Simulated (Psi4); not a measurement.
**Energy and gradient calculation of SnH3Br**

The run: energy and gradient calculation of SnH3Br. Method and program: B3LYP/def2-SVP, RKS, core potentials def2 (Psi4 1.11).

The geometry comes from this level: PBE0-D4/def2-TZVP.

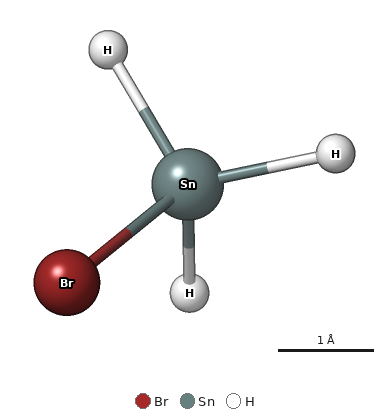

**Figure 1.** The input geometry (ball-and-stick view, seen at a tilt). Sticks mark near contacts. Bond lengths as drawn: Br–Sn 2.48 Å and H–Sn 1.70 Å.

### The input (input.inp)
```
memory 1.6 GB

molecule {
  0 1
  Br    -2.104000     0.203300     0.802400
  Sn     0.203900    -0.034700    -0.082600
  H      0.154800     0.490800    -1.698800
  H      0.601200    -1.682500     0.049900
  H      1.193900     0.949400     0.887800
  symmetry c1
}

set {
  basis    def2-SVP
  scf_type df
  guess    sap
}

E, wfn = gradient("b3lyp", return_wfn=True)
print_variables()
```

Hardware: 1 thread of Intel Xeon (Sapphire Rapids), 16 GiB of memory available, shared host.

Command:
```bash
psi4 -i input.inp -o input.out -n 1
```

### Log
```
Psi4 1.11 release

gradient() will perform analytic gradient computation.

   => Loading Basis Set <=

    Name: DEF2-SVP
    Role: ORBITAL
    Keyword: BASIS

    !!!  WARNING: ECP capability is in beta. Please check occupations closely.  !!!

         ---------------------------------------------------------
                                   SCF
                              RKS Reference
                        1 Threads,   1525 MiB Core
         ---------------------------------------------------------

  ==> Geometry <==

    Molecular point group: c1
    Full point group: C1

    Geometry (in Angstrom), charge = 0, multiplicity = 1:

       Center              X                  Y                   Z               Mass
    ------------   -----------------  -----------------  -----------------  -----------------
         BR          -1.412223402941     0.145635195467     0.541539667930    78.918337600000
         SN           0.895676597059    -0.092364804533    -0.343460332070   119.902201630000
         H            0.846576597059     0.433135195467    -1.959660332070     1.007825032230
         H            1.292976597059    -1.740164804533    -0.210960332070     1.007825032230
         H            1.885676597059     0.891735195467     0.626939667930     1.007825032230

  Running in c1 symmetry.

  Rotational constants: A =      2.09597  B =      0.05547  C =      0.05547 [cm^-1]
  Rotational constants: A =  62835.65966  B =   1663.02938  C =   1663.02849 [MHz]
  Nuclear repulsion =  201.621427319096540

  Charge       = 0
  Multiplicity = 1
  Electrons    = 60
  Nalpha       = 30
  Nbeta        = 30

  ==> Algorithm <==

  SCF Algorithm Type is DF.
  DIIS enabled.
  MOM disabled.
  Fractional occupation disabled.
  Guess Type is SAP.
  Energy threshold   = 1.00e-08
  Density threshold  = 1.00e-08
  Integral threshold = 1.00e-12

  ==> Primary Basis <==

  Basis Set: DEF2-SVP
    Blend: DEF2-SVP
    Number of shells: 31
    Number of basis functions: 73
    Number of Cartesian functions: 78
    Spherical Harmonics?: true
    Max angular momentum: 2

  Core potential: DEF2-SVP
    Number of shells: 4
    Number of ECP primitives: 18
    Number of ECP core electrons: 28
    Max angular momentum: 3

  ==> DFT Potential <==

   => LibXC <=

    Version 7.1.2

   => Composite Functional: B3LYP <=

    B3LYP Hyb-GGA Exchange-Correlation Functional

    Deriv               =              1
    GGA                 =           TRUE
    Meta                =          FALSE

    Exchange Hybrid     =           TRUE
    MP2 Hybrid          =          FALSE

   => Exchange Functionals <=

    0.0800   Slater exchange
    0.7200         Becke 88

   => Exact (HF) Exchange <=

    0.2000               HF

   => Correlation Functionals <=

    0.1900   Vosko, Wilk & Nusair (VWN5_RPA)
    0.8100   Lee, Yang & Parr

   => LibXC Density Thresholds  <==

    XC_HYB_GGA_XC_B3LYP:  1.00E-15

   => Molecular Quadrature <=

    Radial Scheme          =       TREUTLER
    Pruning Scheme         =           NONE
    Nuclear Scheme         =       TREUTLER

    Blocking Scheme        =         OCTREE
    BS radius alpha        =              1
    Pruning alpha          =              1
    Radial Points          =             75
    Spherical Points       =            302
    Total Points           =         107864
    Total Blocks           =            870
    Max Points             =            256
    Max Functions          =             73
    Weights Tolerance      =       1.00E-15

   => Loading Basis Set <=

    Name: (DEF2-SVP AUX)
    Role: JKFIT
    Keyword: DF_BASIS_SCF

  ==> Integral Setup <==

  DFHelper Memory: AOs need 0.024 GiB; user supplied 0.949 GiB.
  SCF_SUBTYPE=INCORE selected. In-core MEM_DF algorithm will be used.
  Using in-core AOs.

  ==> MemDFJK: Density-Fitted J/K Matrices <==

    J tasked:                   Yes
    K tasked:                   Yes
    wK tasked:                   No
    Memory [MiB]:               971
    Algorithm:                 Core
    Schwarz Cutoff:           1E-12
    Mask sparsity (%):       2.8148
    Fitting Condition:        1E-10

   => Auxiliary Basis Set <=

  Basis Set: (DEF2-SVP AUX)
    Blend: DEF2-UNIVERSAL-JKFIT
    Number of shells: 124
    Number of basis functions: 538
    Number of Cartesian functions: 740
    Spherical Harmonics?: true
    Max angular momentum: 5

  Cached 100.0% of DFT collocation blocks in 0.169 [GiB].

  Minimum eigenvalue in the overlap matrix is 1.6330684125E-02.
  Reciprocal condition number of the overlap matrix is 4.1819269987E-03.
    Using symmetric orthogonalization.

  ==> Pre-Iterations <==

  ==> SAP guess <==

   => Molecular Quadrature <=

    Radial Scheme          =       TREUTLER
    Pruning Scheme         =           NONE
    Nuclear Scheme         =       TREUTLER

    Blocking Scheme        =         OCTREE
    BS radius alpha        =              1
    Pruning alpha          =              1
    Radial Points          =             75
    Spherical Points       =            302
    Total Points           =         107864
    Total Blocks           =            870
    Max Points             =            256
    Max Functions          =             73
    Weights Tolerance      =       1.00E-15

   -------------------------------------------------------
    Irrep   Nso     Nmo     Nalpha   Nbeta   Ndocc  Nsocc
   -------------------------------------------------------
     A         73      73      30      30      30       0
   -------------------------------------------------------
    Total      73      73      30      30      30       0
   -------------------------------------------------------

  ==> Iterations <==

                           Total Energy        Delta E     RMS |[F,P]|

   @DF-RKS iter   1: -2602.59676880903498   -2.60260e+03   2.74874e-01 ADIIS
   @DF-RKS iter   2: -2786.81993792935327   -1.84223e+02   5.82977e-02 DIIS/ADIIS
   @DF-RKS iter   3: -2783.85108291854476    2.96886e+00   3.62835e-02 DIIS/ADIIS
   @DF-RKS iter   4: -2788.26091857215624   -4.40984e+00   2.26379e-02 DIIS/ADIIS
   @DF-RKS iter   5: -2789.96242593020634   -1.70151e+00   5.16527e-03 DIIS/ADIIS
   @DF-RKS iter   6: -2790.03357194229920   -7.11460e-02   2.77510e-03 DIIS/ADIIS
   @DF-RKS iter   7: -2790.05891518788530   -2.53432e-02   4.09693e-04 DIIS/ADIIS
   @DF-RKS iter   8: -2790.05943271060505   -5.17523e-04   6.33127e-05 DIIS
   @DF-RKS iter   9: -2790.05945061611783   -1.79055e-05   9.63850e-06 DIIS
   @DF-RKS iter  10: -2790.05945092810771   -3.11990e-07   1.68977e-06 DIIS
   @DF-RKS iter  11: -2790.05945094208209   -1.39744e-08   4.08311e-07 DIIS
   @DF-RKS iter  12: -2790.05945094275648   -6.74390e-10   8.87659e-08 DIIS
   @DF-RKS iter  13: -2790.05945094279195   -3.54703e-11   1.59708e-08 DIIS
   @DF-RKS iter  14: -2790.05945094279241   -4.54747e-13   2.81481e-09 DIIS
  Energy and wave function converged.

  ==> Post-Iterations <==

   Electrons on quadrature grid:
      Ntotal   =   60.0000178957 ; deviation = 1.790e-05

    Orbital Energies [Eh]
    ---------------------

    Doubly Occupied:

       1A   -482.772847     2A    -62.454911     3A    -56.286466
       4A    -56.283973     5A    -56.283973     6A     -8.672722
       7A     -6.503646     8A     -6.494518     9A     -6.494518
      10A     -5.129661    11A     -3.473750    12A     -3.468585
      13A     -3.468585    14A     -2.618361    15A     -2.615781
      16A     -2.615781    17A     -2.608596    18A     -2.608560
      19A     -1.057849    20A     -1.054087    21A     -1.054085
      22A     -1.049300    23A     -1.049300    24A     -0.752777
      25A     -0.531843    26A     -0.354876    27A     -0.354860
      28A     -0.341536    29A     -0.282705    30A     -0.282704

    Virtual:

      31A     -0.040183    32A      0.001616    33A      0.033559
      34A      0.033581    35A      0.160637    36A      0.191430
      37A      0.193778    38A      0.193783    39A      0.286017
      40A      0.286019    41A      0.397713    42A      0.424330
      43A      0.424341    44A      0.447043    45A      0.541777
      46A      0.541780    47A      0.576682    48A      0.584927
      49A      0.584928    50A      0.709305    51A      0.709306
      52A      0.713899    53A      0.737711    54A      0.737728
      55A      1.009352    56A      1.346708    57A      1.471137
      58A      1.471148    59A      1.518339    60A      1.628685
      61A      1.628708    62A      1.740000    63A      1.909178
      64A      1.909195    65A      3.423952    66A      3.424046
      67A      3.464169    68A      3.464171    69A      3.607085
      70A     14.826001    71A     14.826019    72A     15.064623
      73A     51.640857

    Final Occupation by Irrep:
              A
    DOCC [    30 ]
    NA   [    30 ]
    NB   [    30 ]

  @DF-RKS Final Energy: -2790.05945094279241

   => Energetics <=

    Nuclear Repulsion Energy =            201.6214273190965400
    One-Electron Energy =               -4362.8030251935088017
    Two-Electron Energy =                1460.1837781867966441
    DFT Exchange-Correlation Energy =     -89.0616312551765787
    Empirical Dispersion Energy =           0.0000000000000000
    VV10 Nonlocal Energy =                  0.0000000000000000
    Total Energy =                      -2790.0594509427924095

Computation Completed

Properties will be evaluated at   0.000000,   0.000000,   0.000000 [a0]

Properties computed using the SCF density matrix

 Multipole Moments:

 ------------------------------------------------------------------------------------
     Multipole            Electronic (a.u.)      Nuclear  (a.u.)        Total (a.u.)
 ------------------------------------------------------------------------------------

 L = 1.  Multiply by 2.5417464519 to convert [e a0] to [Debye]
 Dipole X            :         49.3906105          -48.5616229            0.8289876
 Dipole Y            :         -5.0929948            5.0076074           -0.0853874
 Dipole Z            :        -18.9393114           18.6215126           -0.3177988
 Magnitude           :                                                    0.8919123

 ------------------------------------------------------------------------------------

	total time  =          5 seconds =       0.08 minutes

         ------------------------------------------------------------
                                   SCF GRAD
         ------------------------------------------------------------

  ==> Geometry <==

    Molecular point group: c1
    Full point group: C1

    Geometry (in Angstrom), charge = 0, multiplicity = 1:

       Center              X                  Y                   Z               Mass
    ------------   -----------------  -----------------  -----------------  -----------------
         BR          -1.412223402941     0.145635195467     0.541539667930    78.918337600000
         SN           0.895676597059    -0.092364804533    -0.343460332070   119.902201630000
         H            0.846576597059     0.433135195467    -1.959660332070     1.007825032230
         H            1.292976597059    -1.740164804533    -0.210960332070     1.007825032230
         H            1.885676597059     0.891735195467     0.626939667930     1.007825032230

  Nuclear repulsion =  201.621427319096540

  ==> Basis Set <==

  Basis Set: DEF2-SVP
    Blend: DEF2-SVP
    Number of shells: 31
    Number of basis functions: 73
    Number of Cartesian functions: 78
    Spherical Harmonics?: true
    Max angular momentum: 2

  Core potential: DEF2-SVP
    Number of shells: 4
    Number of ECP primitives: 18
    Number of ECP core electrons: 28
    Max angular momentum: 3

  ==> DFJKGrad: Density-Fitted SCF Gradients <==

    Gradient:                    1
    J tasked:                  Yes
    K tasked:                  Yes
    wK tasked:                  No
    Integrals threads:           1
    Memory [MiB]:             1144
    Schwarz Cutoff:          1E-12
    Fitting Condition:       1E-10

   => Auxiliary Basis Set <=

  Basis Set: (DEF2-SVP AUX)
    Blend: DEF2-UNIVERSAL-JKFIT
    Number of shells: 124
    Number of basis functions: 538
    Number of Cartesian functions: 740
    Spherical Harmonics?: true
    Max angular momentum: 5

  ==> DFT Potential <==

   => LibXC <=

    Version 7.1.2

   => Composite Functional: B3LYP <=

    B3LYP Hyb-GGA Exchange-Correlation Functional

    Deriv               =              1
    GGA                 =           TRUE
    Meta                =          FALSE

    Exchange Hybrid     =           TRUE
    MP2 Hybrid          =          FALSE

   => Exchange Functionals <=

    0.0800   Slater exchange
    0.7200         Becke 88

   => Exact (HF) Exchange <=

    0.2000               HF

   => Correlation Functionals <=

    0.1900   Vosko, Wilk & Nusair (VWN5_RPA)
    0.8100   Lee, Yang & Parr

   => LibXC Density Thresholds  <==

    XC_HYB_GGA_XC_B3LYP:  1.00E-15

   => Molecular Quadrature <=

    Radial Scheme          =       TREUTLER
    Pruning Scheme         =           NONE
    Nuclear Scheme         =       TREUTLER

    Blocking Scheme        =         OCTREE
    BS radius alpha        =              1
    Pruning alpha          =              1
    Radial Points          =             75
    Spherical Points       =            302
    Total Points           =         107864
    Total Blocks           =            870
    Max Points             =            256
    Max Functions          =             73
    Weights Tolerance      =       1.00E-15

  -Total Gradient:
     Atom            X                  Y                   Z
    ------   -----------------  -----------------  -----------------
       1        0.009795073852    -0.001010582657    -0.003755020348
       2       -0.005249326126     0.000564720310     0.002040509587
       3       -0.000415215250    -0.001114740448     0.003792974940
       4       -0.001410697193     0.003716033485    -0.000088392103
       5       -0.002743416748    -0.002156083376    -0.001971091234

	total time  =          1 seconds =       0.02 minutes

  Variable Map:
  ----------------------------------------------------------------------------
  "CURRENT ENERGY"              =>   -2790.059450942792
  "CURRENT REFERENCE ENERGY"    =>   -2790.059450942792
  "DD SOLVATION ENERGY"         =>       0.000000000000
  "DFT FUNCTIONAL TOTAL ENERGY" =>   -2790.059450942792
  "DFT TOTAL ENERGY"            =>   -2790.059450942792
  "DFT VV10 ENERGY"             =>       0.000000000000
  "DFT XC ENERGY"               =>     -89.061631255177
  "GRID ELECTRONS ALPHA"        =>      30.000008947833
  "GRID ELECTRONS BETA"         =>      30.000008947833
  "GRID ELECTRONS TOTAL"        =>      60.000017895666
  "NUCLEAR REPULSION ENERGY"    =>     201.621427319097
  "ONE-ELECTRON ENERGY"         =>   -4362.803025193509
  "PCM POLARIZATION ENERGY"     =>       0.000000000000
  "PE ENERGY"                   =>       0.000000000000
  "SCF ITERATION ENERGY"        =>   -2790.059450942792
  "SCF ITERATIONS"              =>      14.000000000000
  "SCF TOTAL ENERGY"            =>   -2790.059450942792
  "TWO-ELECTRON ENERGY"         =>    1460.183778186797
  "XC GRID RADIAL POINTS"       =>      75.000000000000
  "XC GRID SPHERICAL POINTS"    =>     302.000000000000
  "XC GRID TOTAL POINTS"        =>  107864.000000000000

  Array Variable Map:
  ----------------------------------------------------------------------------
  "CURRENT DIPOLE"              =>       0.828987565037 ... -0.317798811796 1 by 3
  "CURRENT GRADIENT"            =>       0.009795073852 ... -0.001971091234 5 by 3
  "DFT TOTAL GRADIENT"          =>       0.009795073852 ... -0.001971091234 5 by 3
  "SCF DIPOLE"                  =>       0.828987565037 ... -0.317798811796 1 by 3
  "SCF TOTAL ENERGIES"          =>   -2602.596768809035 ... -2790.059450942792 1 by 14
  "SCF TOTAL GRADIENT"          =>       0.009795073852 ... -0.001971091234 5 by 3

    Psi4 run time: 0:00:06.40
```

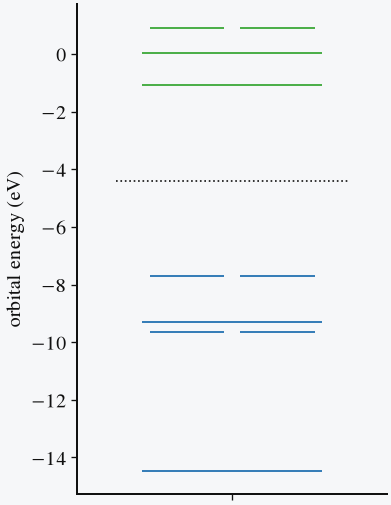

**Figure 2.** Orbital energies near the frontier; the dotted line parts filled from empty levels, and levels within 0.02 eV of each other stand side by side. Highest filled −7.69 eV, lowest empty −1.09 eV, 6.60 eV apart.

### Results in brief

| quantity | value |
| --- | --- |
| outcome | converged |
| total energy | −2790.059451 hartree |
| basis functions | 73 |
| largest force | 0.542 eV/Å |
| HOMO | −7.69 eV |
| LUMO | −1.09 eV |
| dipole moment | 2.27 D |
| wall time | 7.8 s |
| peak memory | 0.4 GiB |
